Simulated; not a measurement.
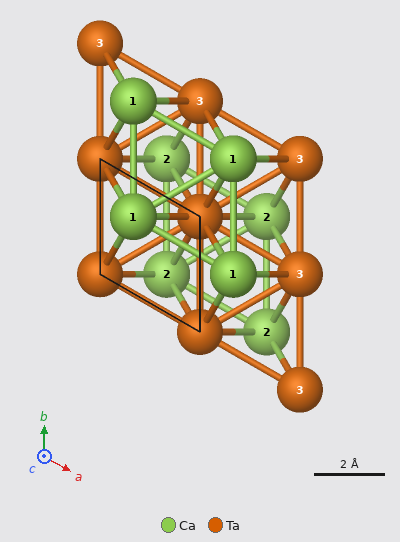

Fig. 1: The input geometry (ball-and-stick view of the cell of the calculation, repeated 2 × 2 × 1, along the c axis; atoms are numbered from 1 in the order of the input). An atom can appear more than once, as a periodic image.

# Geometry relaxation of Ca2Ta

- system: Ca2Ta (P-3m1, 3 atoms in the cell)
- method: DFT PBE, scalar-relativistic, plane waves, PAW, no spin polarisation

The structure was made by a generator, so it may or may not be a known phase. Figures and captions count atoms from 1; the log counts them from 0 in places.

### Input file
```yaml
crystal:
  lattice:
    - [3.3212153051, 0.0, 0.0]
    - [-1.6606076525, 2.8762568256, 0.0]
    - [0.0, 0.0, 8.6685926569]
  atoms:
    - { symbol: Ca, position: [0.3333333333, 0.6666666667, 0.8004483003] }
    - { symbol: Ca, position: [0.6666666667, 0.3333333333, 0.1995516997] }
    - { symbol: Ta, position: [0.0, 0.0, 0.5] }
basis:
  ecutwfc: 420
kpoints:
  mp_grid: { grid: [18, 18, 6] }
hamiltonian:
  xc: pbe
scf:
  occupations: { method: gaussian, width: 0.1 }
output:
  forces: true
  stress: true
  eigenvalues: true
relax:
  adjacent_minimum: "off"
  f_tol: 0.01
  max_steps: 80
  cell: { stress_tol: 0.05 }
```

Machine: 1 thread of Arm Neoverse N1, 54 GiB of memory available, shared host.

Launch command:
```bash
dft run input.yaml --threads 1 --pin off --max-ram 2560MiB --backend cpu --events-out ev --progress --plain --runs-dir out
```

### What the program printed
```
Engine: dft, aarch64-unknown-linux-gnu
Pseudopotentials: kind: paw
Pseudopotential: Ca, paw, valence charge 10, recommended cutoff 420 eV (normal), Ca.paw
Pseudopotential: Ta, paw, valence charge 13, recommended cutoff 420 eV (normal), Ta.paw
Functional definition: PBE
  parameter kappa = 0.804
  parameter beta = 0.06672455060314922
  exchange = pbe_x(kappa = kappa, mu = beta*pi^2/3)
  correlation = pbe_c(beta = beta)
Crystal: 3 atoms, lattice volume = 82.808 Å³
Basis set: ecut = 420 eV, 1685 PW (Γ), exchange–correlation on 48×48×120 points (8 copies of the dense FFT grid, shifted against one another)
Bands: 21, of which v1, the nominal top of the filled ones, is band 17 counted from 1 (16 counted from 0)
Symmetry: 12 space group operations
Space group: P-3m1 (ITA 164), of the structure as read, at distance tolerance 4.4e-5 Å
k-points: 202 of 1944
Non-local potential: Ca, projectors of the file, l = 0: 3, l = 1: 2, l = 2: 2
Non-local potential: Ta, projectors of the file, l = 0: 3, l = 1: 2, l = 2: 2, l = 3: 1
PAW form: soft (Blöchl's): semilocal exchange-correlation on the pseudo side does not see the compensation charge
PAW one-centre angular grid: Ca, 110 points (default); XC on 64 Gauss nodes
PAW one-centre angular grid: Ta, 590 points (default); XC on 64 Gauss nodes
Initial density: superposition of atomic densities (neutral atoms: chi_scale 0, normalization atom), corrected by the library's trained network
Initial wavefunctions: pseudopotential atomic-orbital guess
Functional: x = pbe(κ = 0.804, μ = 0.2195149727645171), c = pbe(β = 0.06672455060314922)
SCF iter   1: F=—  HF=-13564.006396 eV  |F-HF|=—  |Δ(HF+E_count)|=         —  Δρ=5.24e-3  dr2=2.23e-1  ethr=1.77e-3  ⟨swp⟩=6.3  Hψ=22589  notcnv=0
preconditioner: auto → Kerker (q_TF=auto, 2.340 Å⁻¹)  [metal: Δε(μ)=0.009 eV  Ē_g=2.672 eV  σ=0.100 eV  W_gap=0.05  n_scr=24 (ndim 8)  ℏωp=12.2 eV  f_vac=0.000  D(μ)=2.96/eV (n_scr^D=24)]
SCF iter   2: F=—  HF=-13563.994180 eV  |F-HF|=—  |Δ(HF+E_count)|=   1.22e-2  Δρ=2.74e-3  dr2=3.46e-2  ethr=6.76e-4  ⟨swp⟩=1.0  Hψ=5859  notcnv=0
SCF iter   3: F=—  HF=-13563.991295 eV  |F-HF|=—  |Δ(HF+E_count)|=   2.89e-3  Δρ=1.23e-3  dr2=6.56e-3  ethr=1.05e-4  ⟨swp⟩=1.0  Hψ=4223  notcnv=0
SCF iter   4: F=—  HF=-13563.990451 eV  |F-HF|=—  |Δ(HF+E_count)|=   8.44e-4  Δρ=2.88e-4  dr2=1.72e-4  ethr=1.99e-5  ⟨swp⟩=1.4  Hψ=4306  notcnv=0
SCF iter   5: F=—  HF=-13563.990427 eV  |F-HF|=—  |Δ(HF+E_count)|=   2.43e-5  Δρ=7.90e-5  dr2=9.85e-6  ethr=5.22e-7  ⟨swp⟩=2.0  Hψ=5030  notcnv=0
SCF iter   6: F=—  HF=-13563.990419 eV  |F-HF|=—  |Δ(HF+E_count)|=   7.93e-6  Δρ=1.78e-5  dr2=9.14e-7  ethr=2.99e-8  ⟨swp⟩=2.3  Hψ=5560  notcnv=0
SCF iter   7: F=—  HF=-13563.990419 eV  |F-HF|=—  |Δ(HF+E_count)|=   5.21e-8  Δρ=5.54e-6  dr2=1.47e-7  ethr=3.03e-10  ⟨swp⟩=5.5  Hψ=18943  notcnv=0
SCF iter   8: F=-13563.990419 eV  HF=-13563.990419 eV  |F-HF|=4.50e-9  |Δ(HF+E_count)|=   9.43e-9  Δρ=1.28e-6  dr2=5.48e-9  ethr=3.03e-10  ⟨swp⟩=4.0  Hψ=11792  notcnv=0
SCF 1 converged in 8 iterations: F = -13563.990419 eV  dr2 = 5.48e-9
  greatest PAW one-centre occupation: 0.999 electrons in one spin orbital (limit 2), on the Ta atom at site 2 (counted from 0), in its partial waves of l = 0
relax step   1: F+E_penalty+E_count = -13563.99041873 eV  Δ(F+E_penalty+E_count) = +0.000e0 eV  max|allowed force component| = 3.569e-2 eV/Å  Δτ_max = 0.0000 Å  P = -0.030 GPa  Ω = 82.808 Å³  (8 SCF iters, dr2 threshold 1.00e-7 eV, accepted)
Crystal: 3 atoms, lattice volume = 83.009 Å³
Initial density: handed on by an earlier stage of this run
Initial wavefunctions: those handed on with the density
iter 1 solved again at ethr=1.11e-4 eV; its pass at ethr=3.10e-3 eV (dr2=3.65e-2 eV) is discarded
SCF iter   1: F=—  HF=-13563.994048 eV  |F-HF|=—  |Δ(HF+E_count)|=         —  Δρ=1.77e-3  dr2=3.43e-2  ethr=1.11e-4  ⟨swp⟩=1.0  Hψ=24919  notcnv=0
preconditioner: auto → Kerker (q_TF=auto, 2.339 Å⁻¹)  [metal: Δε(μ)=0.005 eV  Ē_g=2.723 eV  σ=0.100 eV  W_gap=0.03  n_scr=24 (ndim 8)  ℏωp=12.2 eV  f_vac=0.000  D(μ)=2.95/eV (n_scr^D=24)]
SCF iter   2: F=—  HF=-13563.992208 eV  |F-HF|=—  |Δ(HF+E_count)|=   1.84e-3  Δρ=7.16e-4  dr2=2.69e-3  ethr=1.04e-4  ⟨swp⟩=1.0  Hψ=4246  notcnv=0
SCF iter   3: F=—  HF=-13563.991886 eV  |F-HF|=—  |Δ(HF+E_count)|=   3.22e-4  Δρ=3.49e-4  dr2=1.11e-3  ethr=8.16e-6  ⟨swp⟩=1.0  Hψ=4259  notcnv=0
SCF iter   4: F=—  HF=-13563.991768 eV  |F-HF|=—  |Δ(HF+E_count)|=   1.18e-4  Δρ=1.27e-4  dr2=4.94e-5  ethr=3.35e-6  ⟨swp⟩=1.5  Hψ=4338  notcnv=0
SCF iter   5: F=—  HF=-13563.991751 eV  |F-HF|=—  |Δ(HF+E_count)|=   1.67e-5  Δρ=4.62e-5  dr2=6.95e-6  ethr=1.50e-7  ⟨swp⟩=2.0  Hψ=5133  notcnv=0
SCF iter   6: F=—  HF=-13563.991750 eV  |F-HF|=—  |Δ(HF+E_count)|=   6.06e-7  Δρ=1.56e-5  dr2=5.96e-7  ethr=2.11e-8  ⟨swp⟩=2.1  Hψ=6097  notcnv=0
SCF iter   7: F=-13563.991750 eV  HF=-13563.991750 eV  |F-HF|=3.57e-9  |Δ(HF+E_count)|=   7.02e-8  Δρ=2.89e-6  dr2=9.97e-9  ethr=9.09e-10  ⟨swp⟩=4.9  Hψ=14859  notcnv=0
SCF 2 converged in 7 iterations: F = -13563.991750 eV  dr2 = 9.97e-9
relax step   2: F+E_penalty+E_count = -13563.99175024 eV  Δ(F+E_penalty+E_count) = -1.332e-3 eV  max|allowed force component| = 3.029e-2 eV/Å  Δτ_max = 0.0200 Å  P = +0.053 GPa  Ω = 83.009 Å³  energy of the carried Pulay correction = -1.846e-5 eV  (7 SCF iters, dr2 threshold 3.00e-7 eV, accepted)
Crystal: 3 atoms, lattice volume = 82.986 Å³
iter 1 solved again at ethr=2.05e-5 eV; its pass at ethr=3.10e-3 eV (dr2=6.77e-3 eV) is discarded
SCF iter   1: F=—  HF=-13563.992511 eV  |F-HF|=—  |Δ(HF+E_count)|=         —  Δρ=7.96e-4  dr2=7.24e-3  ethr=2.05e-5  ⟨swp⟩=2.0  Hψ=22010  notcnv=0
preconditioner: auto → Kerker (q_TF=auto, 2.340 Å⁻¹)  [metal: Δε(μ)=0.002 eV  Ē_g=2.702 eV  σ=0.100 eV  W_gap=0.01  n_scr=24 (ndim 8)  ℏωp=12.2 eV  f_vac=0.000  D(μ)=2.90/eV (n_scr^D=24)]
SCF iter   2: F=—  HF=-13563.992155 eV  |F-HF|=—  |Δ(HF+E_count)|=   3.56e-4  Δρ=3.07e-4  dr2=6.91e-4  ethr=2.05e-5  ⟨swp⟩=1.0  Hψ=4246  notcnv=0
SCF iter   3: F=—  HF=-13563.992087 eV  |F-HF|=—  |Δ(HF+E_count)|=   6.79e-5  Δρ=1.50e-4  dr2=1.72e-4  ethr=2.09e-6  ⟨swp⟩=1.0  Hψ=4243  notcnv=0
SCF iter   4: F=—  HF=-13563.992062 eV  |F-HF|=—  |Δ(HF+E_count)|=   2.50e-5  Δρ=2.82e-5  dr2=1.63e-6  ethr=5.22e-7  ⟨swp⟩=1.9  Hψ=4529  notcnv=0
SCF iter   5: F=—  HF=-13563.992051 eV  |F-HF|=—  |Δ(HF+E_count)|=   1.09e-5  Δρ=7.02e-6  dr2=7.85e-8  ethr=4.95e-9  ⟨swp⟩=2.0  Hψ=5122  notcnv=0
SCF iter   6: F=-13563.992051 eV  HF=-13563.992051 eV  |F-HF|=3.56e-9  |Δ(HF+E_count)|=   1.19e-8  Δρ=1.52e-6  dr2=5.73e-9  ethr=1.74e-10  ⟨swp⟩=5.2  Hψ=17650  notcnv=0
SCF 3 converged in 6 iterations: F = -13563.992051 eV  dr2 = 5.73e-9
relax step   3: F+E_penalty+E_count = -13563.99205122 eV  Δ(F+E_penalty+E_count) = -3.010e-4 eV  max|allowed force component| = 1.002e-3 eV/Å  Δτ_max = 0.0080 Å  P = -0.019 GPa  Ω = 82.986 Å³  energy of the carried Pulay correction = -1.638e-5 eV  (6 SCF iters, dr2 threshold 5.74e-8 eV, accepted)
Initial wavefunctions: pseudopotential atomic-orbital guess (no wavefunctions were taken with the density)
iter 1 solved again at ethr=2.91e-6 eV; its pass at ethr=3.10e-3 eV (dr2=9.59e-4 eV) is discarded
SCF iter   1: F=—  HF=-13563.992068 eV  |F-HF|=—  |Δ(HF+E_count)|=         —  Δρ=5.73e-5  dr2=6.95e-8  ethr=2.91e-6  ⟨swp⟩=2.2  Hψ=32595  notcnv=0
eigensolver tolerance schedule: the retry pair's looser diagonalisation over-reported the residual by 13787.52 of it (diagonalisation noise at an unbounded share of the residual, at the tolerance the schedule requests for it); recorded, not acted on — ethr = c·dr2/N_el stays at c = 1.0e-1
preconditioner: auto → Kerker (q_TF=auto, 2.340 Å⁻¹)  [metal: Δε(μ)=0.011 eV  Ē_g=2.707 eV  σ=0.100 eV  W_gap=0.06  n_scr=24 (ndim 8)  ℏωp=12.2 eV  f_vac=0.000  D(μ)=2.92/eV (n_scr^D=24)]
SCF iter   2: F=—  HF=-13563.992067 eV  |F-HF|=—  |Δ(HF+E_count)|=   1.19e-6  Δρ=2.90e-5  dr2=1.67e-8  ethr=2.11e-10  ⟨swp⟩=3.0  Hψ=8222  notcnv=0
SCF iter   3: F=—  HF=-13563.992071 eV  |F-HF|=—  |Δ(HF+E_count)|=   3.46e-6  Δρ=2.02e-6  dr2=1.61e-9  ethr=5.06e-11  ⟨swp⟩=2.3  Hψ=5263  notcnv=0
SCF iter   4: F=—  HF=-13563.992071 eV  |F-HF|=—  |Δ(HF+E_count)|=   1.38e-8  Δρ=3.60e-7  dr2=1.54e-10  ethr=4.88e-12  ⟨swp⟩=1.8  Hψ=4649  notcnv=0
SCF iter   5: F=—  HF=-13563.992071 eV  |F-HF|=—  |Δ(HF+E_count)|=  3.82e-11  Δρ=1.46e-7  dr2=4.47e-11  ethr=1.00e-12  ⟨swp⟩=5.6  Hψ=17613  notcnv=0
SCF iter   6: F=-13563.992071 eV  HF=-13563.992071 eV  |F-HF|=3.64e-12  |Δ(HF+E_count)|=  5.46e-12  Δρ=4.49e-8  dr2=5.37e-12  ethr=1.00e-12  ⟨swp⟩=5.0  Hψ=16892  notcnv=0
SCF 4 converged in 6 iterations: F = -13563.992071 eV  dr2 = 5.37e-12
relax step   4: F+E_penalty+E_count = -13563.99207073 eV  Δ(F+E_penalty+E_count) = -1.951e-5 eV  max|allowed force component| = 9.892e-4 eV/Å  Δτ_max = 0.0000 Å  P = -0.019 GPa  Ω = 82.986 Å³  stress off target by 2.68e-2 GPa  SCF on the basis re-selected at this cell (its energy is not comparable with the rows above)  (6 SCF iters)
```

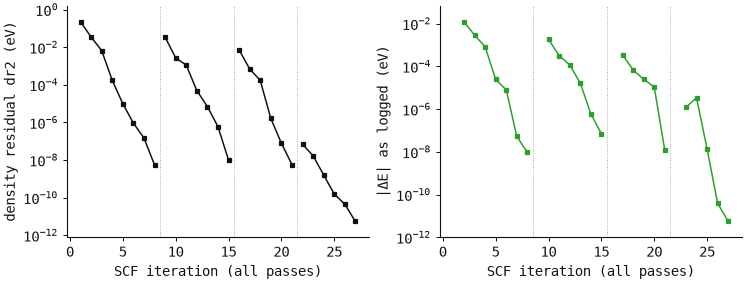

Fig. 2: Convergence of the self-consistent field: density residual dr2 and size of the energy change against the SCF iteration. The dotted lines part the SCF passes of the relaxation: geometry steps, rejected trials and re-solves on a re-selected basis. The passes take 8, 7, 6 and 6 iterations.

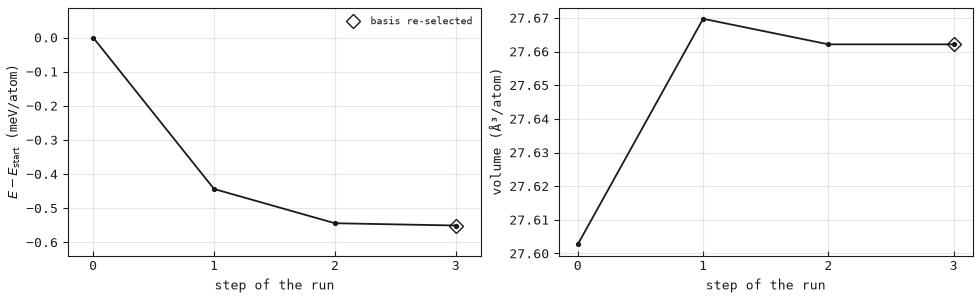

Fig. 3: Progress of the relaxation, step by step (the first geometry is step 0 here and step 1 in the log).

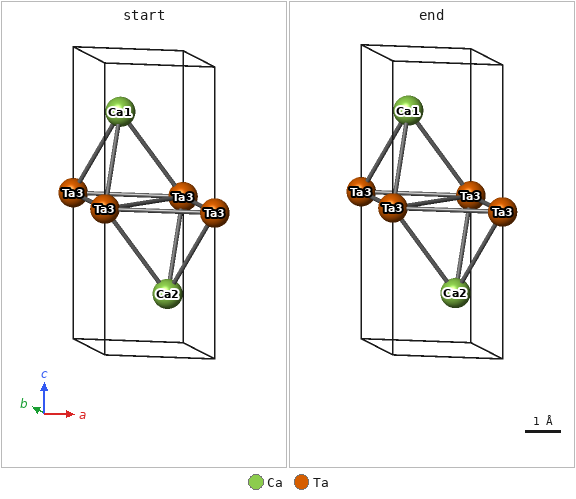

Fig. 4: Before (left) and after (right) the relaxation, at one scale (ball-and-stick view of the cell of the calculation, seen slightly off an axis). After 2 geometry steps the energy has fallen by 0.5 meV per atom. The largest force component goes from 0.036 to 0.00099 eV/Å. Pressure: −0.03 GPa at the start and −0.02 GPa at the end. The largest moves relative to the cell, 0.012 Å, are those of Ca1 and Ca2. Ta stays in place. The drawn cell changes as follows: a = b 3.321 → 3.313 Å (−0.2 %), c 8.669 → 8.729 Å (+0.7 %); the volume changes by +0.2 %. Among the contacts that change: Ca1–Ca1 3.321 → 3.313 Å, Ta3–Ta3 3.321 → 3.313 Å. The space group stays P-3m1 (No. 164). A last SCF at the same geometry on a re-selected plane-wave basis shifts the energy by next to nothing (0.0 meV per atom). (Atoms are counted from 1 in the order of the input.)

```
basis re-selected at this cell: Δ(F+E_penalty+E_count) = -1.951e-5 eV, ΔP = +0.000 GPa vs the last step (what re-selecting the basis moved, of the pressure what is left beyond the Pulay correction that the steps carried, after the strain that the cell walked since its last selection, with what the two solves' SCF thresholds leave and, on support functions, any second-order correction that the steps lacked; it is no measure of the basis error at this ecutwfc). This SCF's stress stands 2.68e-2 GPa from its target on what of the cell is left free (relax.cell.stress_tol is 5.00e-2 GPa) and its largest allowed force component is 9.89e-4 eV/Å (relax.f_tol is 1.00e-2 eV/Å): within both
SCF converged after 6 iterations
Free energy (F): -13563.992071 eV
Harris-Foulkes:  -13563.992071 eV  (|F-HF|=3.64e-12)
Internal energy: -13563.977484 eV  (E = F + TS)
E sigma→0 (E₀):  -13563.984778 eV
Entropy (-TS):   -0.014586 eV (-4.862 meV/atom)
Fermi energy:    9.315056 eV
--- Per-component energies (eV) ---
  E_band       = -475.365883
  E_kinetic    = 919.224869
  E_local      = -2540.179782  (includes V_loc(G=0)·N_el)
  E_nonlocal   = 141.886289
  E_hartree    = 893.866317
  E_xc         = -490.602900
  E_vxc        = -543.357240  (∫ρ·V_xc dr)
  E_paw        = -10112.359102  (= ΣΔE_a)
  E_vpaw       = -240.672890  (= ΣTr[D̂ρ^β])
  E_aug_tail   = 0.000145  (compensation charges beyond the density's cutoff)
  E_ewald      = -2375.813321
  E_smearing   = -0.014586  (= −TS)
  E_closure    = -0.000000  (closes the sum)
  Σ components = -13563.992071   (vs F -13563.992071, Δ=0.00e0)
--- Forces (eV/Å), atoms counted from 1 ---
  atom   1  Ca     0.00000000     0.00000000    -0.00098924
  atom   2  Ca    -0.00000000    -0.00000000     0.00098924
  atom   3  Ta     0.00000000    -0.00000000     0.00000000
  max |Σ_I F_I| component: 1.39e-17 eV/Å
--- Stress (GPa, compression-positive) ---
       -0.014377       0.000000       0.000000
        0.000000      -0.014377       0.000000
        0.000000       0.000000      -0.026825
  P = ⅓ Tr σ = -0.0185 GPa (-0.185 kbar)
--- Band table (eV; the first three rows and the last of 202) ---
  k-point 0: bands = ["-58.6983", "-31.6167", "-31.6118", "-25.1525", "-24.9710", "-24.9710", "-12.6311", "-12.5423", "-12.4395", "-12.4395", "-12.4351", "-12.4351", "3.7415", "6.2193", "6.8731", "8.8108", "10.1096", "10.1096", "10.9462", "11.2972", "11.3523"]
  k-point 1: bands = ["-58.6983", "-31.6169", "-31.6116", "-25.1525", "-24.9710", "-24.9710", "-12.6282", "-12.5453", "-12.4394", "-12.4394", "-12.4352", "-12.4352", "3.7730", "6.0191", "7.0193", "8.9202", "10.1096", "10.1096", "10.8748", "11.2788", "11.3555"]
  k-point 2: bands = ["-58.6983", "-31.6173", "-31.6112", "-25.1525", "-24.9710", "-24.9710", "-12.6217", "-12.5519", "-12.4391", "-12.4391", "-12.4354", "-12.4354", "3.8424", "5.7306", "7.1874", "9.1850", "10.1096", "10.1096", "10.6708", "11.2631", "11.3619"]
  k-point 201: bands = ["-58.6835", "-31.5267", "-31.5267", "-25.1516", "-25.1516", "-25.1143", "-12.8229", "-12.8162", "-12.8162", "-12.8136", "-12.4832", "-12.4832", "8.3433", "8.4676", "8.4676", "8.7943", "8.7943", "9.9762", "10.5389", "10.5389", "10.8672"]
--- Relaxed structure (3 steps of the walk, 3 accepted, 1 SCFs on fresh bases) ---
  F+E_penalty+E_count = -13563.99207073 eV   max|allowed force component| = 9.892e-4 eV/Å   (the final SCF, on the basis selected at the relaxed cell)
  cell:  # Å, volume = 82.9865 Å³
    - [3.3132991952787747, -2.8798738036191926e-11, -5.8700222136034135e-33]
    - [-1.656649597614447, 2.8694012734643564, 1.403417902098851e-32]
    - [-1.5321148068316773e-32, 3.345117328249162e-32, 8.728814206488082]
  atoms:
    - { symbol: Ca, position: [0.3333333333333334, 0.6666666666666666, 0.7990689685117947] }
    - { symbol: Ca, position: [0.6666666666666667, 0.3333333333333333, 0.20093103148820574] }
    - { symbol: Ta, position: [-2.1705832715067018e-35, -5.951964070415118e-35, 0.5000000000000001] }
```

### Trajectory as extended XYZ (Å, eV, eV/Å), 4 frames, from step=1 to step=4
```
3
Lattice="3.3212 0.0000 0.0000 -1.6606 2.8763 0.0000 0.0000 0.0000 8.6686" Properties=species:S:1:pos:R:3:forces:R:3 step=1 energy=-13563.99042 pressure_GPa=-0.03
Ca    0.0000    1.9175    6.9388    0.0000   0.0000  -0.0357
Ca    1.6606    0.9588    1.7298    0.0000   0.0000   0.0357
Ta    0.0000    0.0000    4.3343    0.0000   0.0000   0.0000
3
Lattice="3.3112 0.0000 0.0000 -1.6556 2.8676 0.0000 0.0000 0.0000 8.7423" Properties=species:S:1:pos:R:3:forces:R:3 step=2 energy=-13563.99175 pressure_GPa=0.05
Ca    0.0000    1.9117    6.9775    0.0000   0.0000   0.0303
Ca    1.6556    0.9559    1.7647    0.0000   0.0000  -0.0303
Ta    0.0000    0.0000    4.3711    0.0000   0.0000   0.0000
3
Lattice="3.3133 0.0000 0.0000 -1.6566 2.8694 0.0000 0.0000 0.0000 8.7288" Properties=species:S:1:pos:R:3:forces:R:3 step=3 energy=-13563.99205 pressure_GPa=-0.02
Ca    0.0000    1.9129    6.9749    0.0000   0.0000  -0.0010
Ca    1.6566    0.9565    1.7539    0.0000   0.0000   0.0010
Ta    0.0000    0.0000    4.3644    0.0000   0.0000   0.0000
3
Lattice="3.3133 0.0000 0.0000 -1.6566 2.8694 0.0000 0.0000 0.0000 8.7288" Properties=species:S:1:pos:R:3:forces:R:3 step=4 energy=-13563.99207 pressure_GPa=-0.02
Ca    0.0000    1.9129    6.9749    0.0000   0.0000  -0.0010
Ca    1.6566    0.9565    1.7539    0.0000   0.0000   0.0010
Ta    0.0000    0.0000    4.3644    0.0000   0.0000   0.0000
```

### Summary

- outcome: converged
- space group (tolerance 0.01 Å): P-3m1 (164)
- electrons treated: 33
- free energy: −13563.9921 eV
- Fermi energy: 9.315 eV
- gap on the k-point mesh: none (metallic)
- pressure: −0.02 GPa
- final volume: 82.99 Å³
- largest force (length of the vector) at the end: 0.001 eV/Å
- final cell: a = 3.313 Å, b = 3.313 Å, c = 8.729 Å, α = 90.00°, β = 90.00°, γ = 120.00°
- wall time: 2.3 min
- peak memory: 0.55 GiB

### Remarks

Spin–orbit coupling is left out, which matters for Ta.
